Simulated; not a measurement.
# Si64O defect cell: relaxing the atoms and nudged elastic band

Aim: for Si64O defect cell, 3 runs in a chain (relaxing the atoms and nudged elastic band).

Program: an electronic-structure code. Level of theory: DFT PBE, scalar-relativistic, plane waves, PAW. These are calculated values, not measurements.

## (1) The system as given

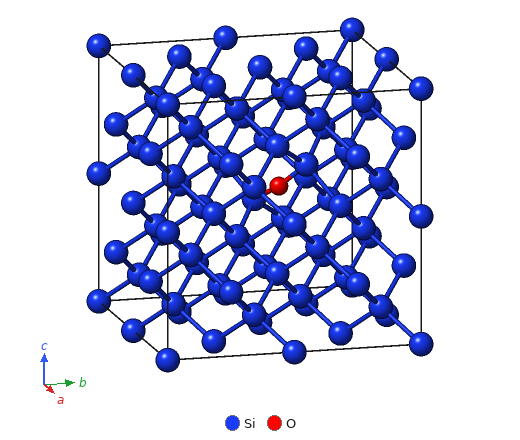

The starting structure, seen slightly off an axis (silicon blue, oxygen red). Atoms on the faces are drawn again on the opposite ones.

Coordinates:

```cif
data_structure
_symmetry_space_group_name_H-M 'Cm'
_symmetry_Int_Tables_number 8
_cell_length_a 15.3612
_cell_length_b 15.3612
_cell_length_c 10.8620
_cell_angle_alpha 90.000
_cell_angle_beta 90.000
_cell_angle_gamma 90.000
_cell_volume 2563.06
loop_
_atom_site_label
_atom_site_type_symbol
_atom_site_symmetry_multiplicity
_atom_site_Wyckoff_symbol
_atom_site_fract_x
_atom_site_fract_y
_atom_site_fract_z
_atom_site_occupancy
Si1 Si 2 a 0.00000 0.00000 0.00000 1
Si2 Si 4 b 0.25000 0.25000 0.00000 1
Si3 Si 2 a 0.50000 0.00000 0.00000 1
Si4 Si 2 a 0.00000 0.00000 0.50000 1
Si5 Si 4 b 0.25000 0.25000 0.50000 1
Si6 Si 2 a 0.48140 0.00000 0.48140 1
Si7 Si 2 a 0.25000 0.00000 0.00000 1
Si8 Si 4 b 0.50000 0.25000 0.00000 1
Si9 Si 2 a 0.75000 0.00000 0.00000 1
Si10 Si 2 a 0.25000 0.00000 0.50000 1
Si11 Si 4 b 0.50000 0.25000 0.50000 1
Si12 Si 2 a 0.75000 0.00000 0.50000 1
Si13 Si 4 b 0.12500 0.12500 0.25000 1
Si14 Si 4 b 0.37500 0.37500 0.25000 1
Si15 Si 4 b 0.37500 0.87500 0.25000 1
Si16 Si 4 b 0.62500 0.12500 0.25000 1
Si17 Si 4 b 0.12500 0.12500 0.75000 1
Si18 Si 4 b 0.37500 0.37500 0.75000 1
Si19 Si 4 b 0.37500 0.87500 0.75000 1
Si20 Si 4 b 0.62500 0.12500 0.75000 1
Si21 Si 2 a 0.12500 0.00000 0.12500 1
Si22 Si 4 b 0.37500 0.25000 0.12500 1
Si23 Si 2 a 0.62500 0.00000 0.12500 1
Si24 Si 2 a 0.12500 0.00000 0.62500 1
Si25 Si 4 b 0.37500 0.25000 0.62500 1
Si26 Si 2 a 0.64360 0.00000 0.64360 1
Si27 Si 2 a 0.37500 0.00000 0.12500 1
Si28 Si 4 b 0.62500 0.25000 0.12500 1
Si29 Si 2 a 0.87500 0.00000 0.12500 1
Si30 Si 2 a 0.37500 0.00000 0.62500 1
Si31 Si 4 b 0.62500 0.25000 0.62500 1
Si32 Si 2 a 0.87500 0.00000 0.62500 1
Si33 Si 4 b 0.25000 0.12500 0.37500 1
Si34 Si 4 b 0.50000 0.37500 0.37500 1
Si35 Si 4 b 0.50000 0.87500 0.37500 1
Si36 Si 4 b 0.75000 0.12500 0.37500 1
Si37 Si 4 b 0.25000 0.12500 0.87500 1
Si38 Si 4 b 0.50000 0.37500 0.87500 1
Si39 Si 4 b 0.50000 0.87500 0.87500 1
Si40 Si 4 b 0.75000 0.12500 0.87500 1
O1 O 2 a 0.55122 0.00000 0.58505 1
```

## (2) Relaxing the atoms: Si64O defect cell, no spin

File input.yaml:

```yaml
crystal:
  lattice:
    - [10.862, 0.0, 0.0]
    - [0.0, 10.862, 0.0]
    - [0.0, 0.0, 10.862]
  atoms:
    - { symbol: Si, position: [0.0, 0.0, 0.0] }
    - { symbol: Si, position: [0.0, 0.0, 0.5] }
    - { symbol: Si, position: [0.0, 0.5, 0.0] }
    - { symbol: Si, position: [0.0, 0.5, 0.5] }
    - { symbol: Si, position: [0.5, 0.0, 0.0] }
    - { symbol: Si, position: [0.5, 0.0, 0.5] }
    - { symbol: Si, position: [0.5, 0.5, 0.0] }
    - { symbol: Si, position: [0.48139637, 0.48139637, 0.48139637] }
    - { symbol: Si, position: [0.0, 0.25, 0.25] }
    - { symbol: Si, position: [0.0, 0.25, 0.75] }
    - { symbol: Si, position: [0.0, 0.75, 0.25] }
    - { symbol: Si, position: [0.0, 0.75, 0.75] }
    - { symbol: Si, position: [0.5, 0.25, 0.25] }
    - { symbol: Si, position: [0.5, 0.25, 0.75] }
    - { symbol: Si, position: [0.5, 0.75, 0.25] }
    - { symbol: Si, position: [0.5, 0.75, 0.75] }
    - { symbol: Si, position: [0.25, 0.0, 0.25] }
    - { symbol: Si, position: [0.25, 0.0, 0.75] }
    - { symbol: Si, position: [0.25, 0.5, 0.25] }
    - { symbol: Si, position: [0.25, 0.5, 0.75] }
    - { symbol: Si, position: [0.75, 0.0, 0.25] }
    - { symbol: Si, position: [0.75, 0.0, 0.75] }
    - { symbol: Si, position: [0.75, 0.5, 0.25] }
    - { symbol: Si, position: [0.75, 0.5, 0.75] }
    - { symbol: Si, position: [0.25, 0.25, 0.0] }
    - { symbol: Si, position: [0.25, 0.25, 0.5] }
    - { symbol: Si, position: [0.25, 0.75, 0.0] }
    - { symbol: Si, position: [0.25, 0.75, 0.5] }
    - { symbol: Si, position: [0.75, 0.25, 0.0] }
    - { symbol: Si, position: [0.75, 0.25, 0.5] }
    - { symbol: Si, position: [0.75, 0.75, 0.0] }
    - { symbol: Si, position: [0.75, 0.75, 0.5] }
    - { symbol: Si, position: [0.125, 0.125, 0.125] }
    - { symbol: Si, position: [0.125, 0.125, 0.625] }
    - { symbol: Si, position: [0.125, 0.625, 0.125] }
    - { symbol: Si, position: [0.125, 0.625, 0.625] }
    - { symbol: Si, position: [0.625, 0.125, 0.125] }
    - { symbol: Si, position: [0.625, 0.125, 0.625] }
    - { symbol: Si, position: [0.625, 0.625, 0.125] }
    - { symbol: Si, position: [0.64360363, 0.64360363, 0.64360363] }
    - { symbol: Si, position: [0.125, 0.375, 0.375] }
    - { symbol: Si, position: [0.125, 0.375, 0.875] }
    - { symbol: Si, position: [0.125, 0.875, 0.375] }
    - { symbol: Si, position: [0.125, 0.875, 0.875] }
    - { symbol: Si, position: [0.625, 0.375, 0.375] }
    - { symbol: Si, position: [0.625, 0.375, 0.875] }
    - { symbol: Si, position: [0.625, 0.875, 0.375] }
    - { symbol: Si, position: [0.625, 0.875, 0.875] }
    - { symbol: Si, position: [0.375, 0.125, 0.375] }
    - { symbol: Si, position: [0.375, 0.125, 0.875] }
    - { symbol: Si, position: [0.375, 0.625, 0.375] }
    - { symbol: Si, position: [0.375, 0.625, 0.875] }
    - { symbol: Si, position: [0.875, 0.125, 0.375] }
    - { symbol: Si, position: [0.875, 0.125, 0.875] }
    - { symbol: Si, position: [0.875, 0.625, 0.375] }
    - { symbol: Si, position: [0.875, 0.625, 0.875] }
    - { symbol: Si, position: [0.375, 0.375, 0.125] }
    - { symbol: Si, position: [0.375, 0.375, 0.625] }
    - { symbol: Si, position: [0.375, 0.875, 0.125] }
    - { symbol: Si, position: [0.375, 0.875, 0.625] }
    - { symbol: Si, position: [0.875, 0.375, 0.125] }
    - { symbol: Si, position: [0.875, 0.375, 0.625] }
    - { symbol: Si, position: [0.875, 0.875, 0.125] }
    - { symbol: Si, position: [0.875, 0.875, 0.625] }
    - { symbol: O, position: [0.585051, 0.5512245, 0.5512245] }
scf:
  occupations: { method: fixed }
output:
  forces: true
  stress: false
  eigenvalues: true
kpoints:
  mp_grid: { grid: [2, 2, 2], shift: [0.5, 0.5, 0.5] }
hamiltonian:
  xc: pbe
  pseudopotentials: { kind: paw, paw: { folder: soft_1 } }
relax:
  f_tol: 0.01
  max_steps: 100
```

Launch:

```
$ dft run input.yaml --threads 8 --pin off --max-ram 16384MiB --backend cpu --events-out ev --progress --plain --runs-dir out
```

The program printed, cut to the lines that bear on the results:

```text
Warning: RAYON_NUM_THREADS=8 ignored (pool sized by the plan → 8); use --threads N
[...]
Pseudopotentials: kind: paw
Pseudopotential: Si, paw, valence charge 4, recommended cutoff 420 eV (normal), <dir>
Pseudopotential: O, paw, valence charge 6, recommended cutoff 420 eV (normal), <dir>
Functional definition: PBE
[...]
Crystal: 65 atoms, lattice volume = 1281.532 Å³
Basis set: ecut = 420 eV, 25173 PW (Γ), exchange–correlation on 150×150×150 points (8 copies of the dense FFT grid, shifted against one another)
Bands: 196, of which v1, the nominal top of the filled ones, is band 131 counted from 1 (130 counted from 0)
Symmetry: 2 space group operations
Space group: Cm (ITA 8), of the structure as read, at distance tolerance 1.1e-4 Å
[...]
    - { symbol: Si, position: [0.3727561711634825, 0.3735305173763474, 0.12239953868480859] }
    - { symbol: Si, position: [0.3687038122290781, 0.3705787411815816, 0.6242769940746333] }
    - { symbol: Si, position: [0.37650663821209246, 0.8741097905000672, 0.12569669828346772] }
    - { symbol: Si, position: [0.3748055919991449, 0.8749765567024138, 0.6243054927308118] }
    - { symbol: Si, position: [0.8735308629104139, 0.3765383897592939, 0.12658765485529058] }
    - { symbol: Si, position: [0.8716335935979964, 0.3780665876319112, 0.6252936176725516] }
    - { symbol: Si, position: [0.8751810344334751, 0.8758396705654727, 0.12704884537645572] }
    - { symbol: Si, position: [0.8829402746234633, 0.8836771013616915, 0.6286248197590824] }
    - { symbol: O, position: [0.5968653548010234, 0.5453933735738786, 0.5453933735738786] }
```

Run time: 51 s. Hardware: 8 threads of Intel Xeon 6975P-C (Granite Rapids), shared host; peak memory 3.5 GiB.

Relaxation path:

| step | energy from step 1 (eV/cell) | largest force component (eV/Å) |
| --- | --- | --- |
| 1 | 0.0000 | 1.6414 |
| 2 | -0.6418 | 0.9153 |
| 3 | -0.7137 | 0.1164 |
| 4 | -0.7180 | 0.1082 |
| 5 | -0.7226 | 0.0145 |
| 6 | -0.7230 | 0.0054 |

Step 1 is the start.

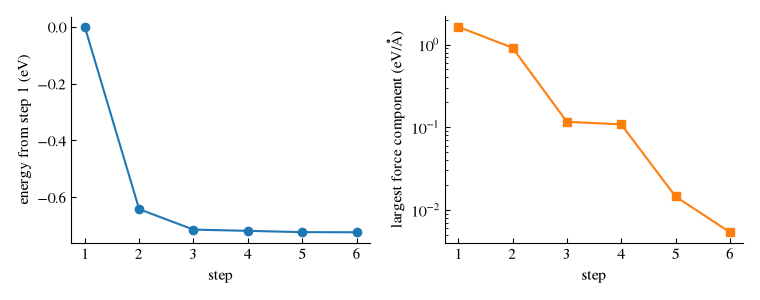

Energy and largest force along the relaxation.

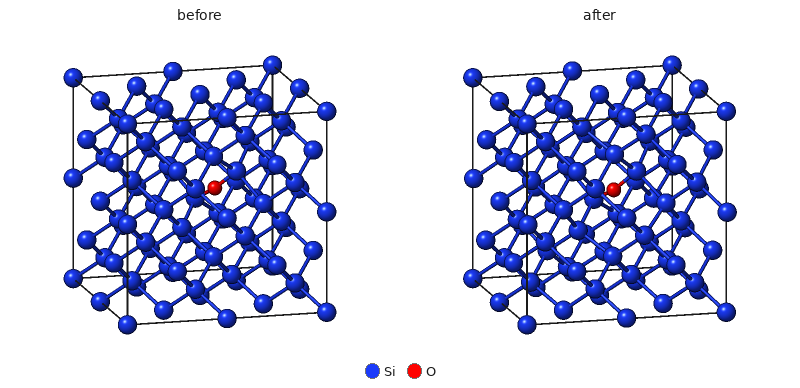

The structure before (left) and after (right) the relaxation, drawn at the same scale.

## (3) Relaxing the atoms

Changes to input.yaml since step 2:

```diff
@@ -13,3 +13,3 @@
     - { symbol: Si, position: [0.5, 0.5, 0.0] }
-    - { symbol: Si, position: [0.48139637, 0.48139637, 0.48139637] }
+    - { symbol: Si, position: [0.48139637, 0.51860363, 0.51860363] }
     - { symbol: Si, position: [0.0, 0.25, 0.25] }
@@ -45,3 +45,3 @@
     - { symbol: Si, position: [0.625, 0.625, 0.125] }
-    - { symbol: Si, position: [0.64360363, 0.64360363, 0.64360363] }
+    - { symbol: Si, position: [0.625, 0.625, 0.625] }
     - { symbol: Si, position: [0.125, 0.375, 0.375] }
@@ -50,3 +50,3 @@
     - { symbol: Si, position: [0.125, 0.875, 0.875] }
-    - { symbol: Si, position: [0.625, 0.375, 0.375] }
+    - { symbol: Si, position: [0.64360363, 0.35639637, 0.35639637] }
     - { symbol: Si, position: [0.625, 0.375, 0.875] }
@@ -70,3 +70,3 @@
     - { symbol: Si, position: [0.875, 0.875, 0.625] }
-    - { symbol: O, position: [0.585051, 0.5512245, 0.5512245] }
+    - { symbol: O, position: [0.585051, 0.4487755, 0.4487755] }
 scf:
```

Launch:

```
$ dft run input.yaml --threads 8 --pin off --max-ram 16384MiB --backend cpu --events-out ev --progress --plain --runs-dir out
```

The program printed, cut to the lines that bear on the results:

```text
Warning: RAYON_NUM_THREADS=8 ignored (pool sized by the plan → 8); use --threads N
[...]
Pseudopotentials: kind: paw
Pseudopotential: Si, paw, valence charge 4, recommended cutoff 420 eV (normal), <dir>
Pseudopotential: O, paw, valence charge 6, recommended cutoff 420 eV (normal), <dir>
Functional definition: PBE
[...]
Crystal: 65 atoms, lattice volume = 1281.532 Å³
[...]
    - { symbol: Si, position: [0.3727561715568323, 0.8776004581113142, 0.6264694828905185] }
    - { symbol: Si, position: [0.8829402746047035, 0.3713751815558, 0.11632289819845955] }
    - { symbol: Si, position: [0.8716335947716107, 0.3747063837411321, 0.6219334151521398] }
    - { symbol: Si, position: [0.8751810337065302, 0.8729511563641232, 0.12416033010059131] }
    - { symbol: Si, position: [0.8735308632961962, 0.8734123447393115, 0.6234616116184626] }
    - { symbol: O, position: [0.5968653711805795, 0.45460663139427315, 0.45460663139427315] }
```

Wall time 50 s (8 threads of Intel Xeon 6975P-C (Granite Rapids), shared host); peak memory 3.5 GiB.

Step by step:

```csv
step,energy from step 1 (eV/cell),largest force component (eV/Å)
1,0.0000,1.6414
2,-0.6418,0.9153
3,-0.7137,0.1164
4,-0.7180,0.1082
5,-0.7226,0.0145
6,-0.7230,0.0054
```

Step 1 is the start.

(Part 1 of 3 ends here.)
